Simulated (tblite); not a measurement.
Frequency calculation, with input and output: C₄H₇F₃OSi

System: C₄H₇F₃OSi.
Method: GFN2-xTB harmonic vibrations, gas phase (tblite 0.8.0).

It belongs to a series of runs on one base structure; here: H on Si replaced by CHF2.

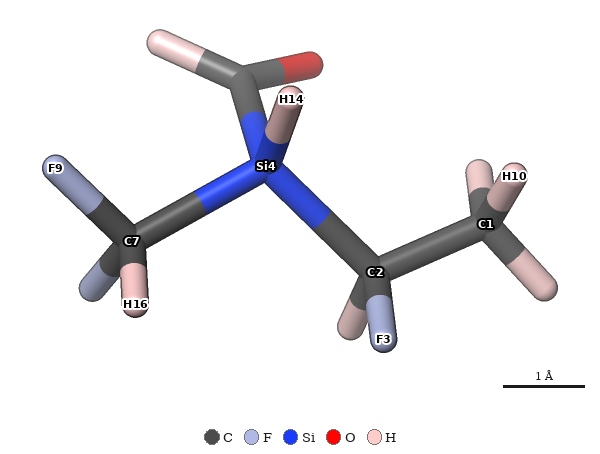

*The structure as given in the input (stick view, seen at a tilt; atoms are numbered from 1 in the order of the input).*

Bond lengths as drawn: C–C 1.52 Å, C–F 1.36 to 1.40 Å, C–H 1.09 to 1.11 Å, C–O 1.20 Å, C–Si 1.92 to 1.94 Å and H–Si 1.46 Å.

## Input
```
{"job": {"kind": "ir", "xc": "GFN2-xTB", "basis": "xTB"}, "charge": 0, "multiplicity": 1}
C     -1.453047    -0.637638     1.682281
C     -0.378310    -0.992877     0.668597
F     -0.746117    -2.159657    -0.005857
Si    -0.093516     0.363786    -0.661423
C      0.587486     1.955481     0.195378
O      0.344824     2.228390     1.341939
C      1.294545    -0.250792    -1.872590
F      2.499622    -0.280858    -1.237037
F      1.432076     0.639588    -2.894661
H     -2.402746    -0.463614     1.183219
H     -1.581408    -1.445192     2.399620
H     -1.158717     0.264824     2.209343
H      0.552946    -1.254168     1.189977
H     -1.272760     0.648706    -1.478809
H      1.224525     2.632933    -0.407219
H      1.142997    -1.239970    -2.324170
```

The first line tells a small driver script what to run in tblite; the rest is the geometry in Å.

Run on 1 CPU thread, shared host.

Run as:
```bash
OMP_NUM_THREADS=1 python <driver script> task.json out
```

## The program's output
```
mode    cm-1     km/mol
  1      27.9      1.34
  2      45.0     13.04
  3      47.1      3.00
  4      70.9      2.38
  5      86.1      7.10
  6     108.1      2.17
  7     216.5      0.40
  8     218.2      0.35
  9     237.0      3.50
 10     268.0      9.96
 11     342.3     35.00
 12     396.8     36.44
 13     418.3     10.16
 14     487.9     10.51
 15     551.2     86.91
 16     601.5     41.98
 17     636.6     49.75
 18     694.0     71.11
 19     715.2     33.36
 20     785.8     65.44
 21     902.2     32.01
 22     996.7    114.07
 23    1001.6     26.48
 24    1062.7     25.92
 25    1070.1     86.91
 26    1113.8     15.37
 27    1220.8     30.45
 28    1234.7      8.21
 29    1264.9      2.23
 30    1270.1      3.07
 31    1346.9     39.06
 32    1401.1     11.11
 33    1472.3      5.81
 34    1491.5      6.74
 35    1742.4    152.40
 36    2286.2    201.09
 37    2740.1     79.11
 38    2883.9     23.57
 39    2904.9     19.06
 40    3039.1     15.27
 41    3050.4     16.17
 42    3062.4      5.57
```

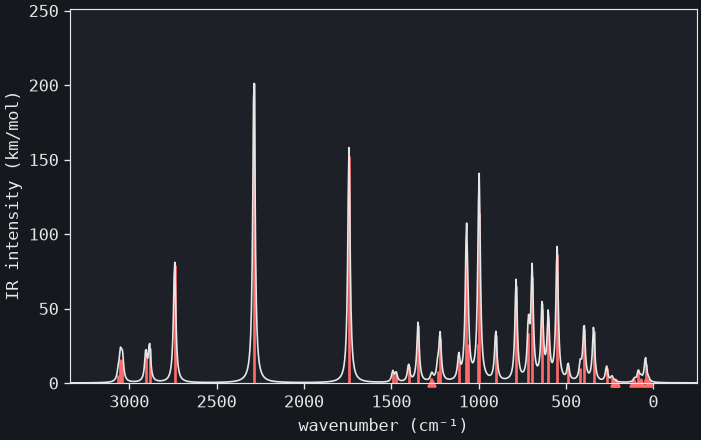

*Harmonic infrared spectrum, unscaled: sticks (degenerate modes added up, dark ones marked on the axis) with a Lorentzian envelope of 16 cm⁻¹ full width, scaled to the tallest stick.*

42 modes from 28 to 3062 cm⁻¹, none imaginary. The strongest line is at 2286 cm⁻¹ (201 km/mol).

## Results in brief

```json
{"quantity": "outcome", "value": "converged"}
{"quantity": "total energy", "value": "−872.5116 eV"}
{"quantity": "zero-point energy", "value": "65.0650 kcal/mol"}
{"quantity": "wall time", "value": "1 s"}
{"quantity": "peak memory", "value": "0.18 GiB"}
```

Hardware used: one thread of Arm Neoverse N1. The machine was shared with other jobs.
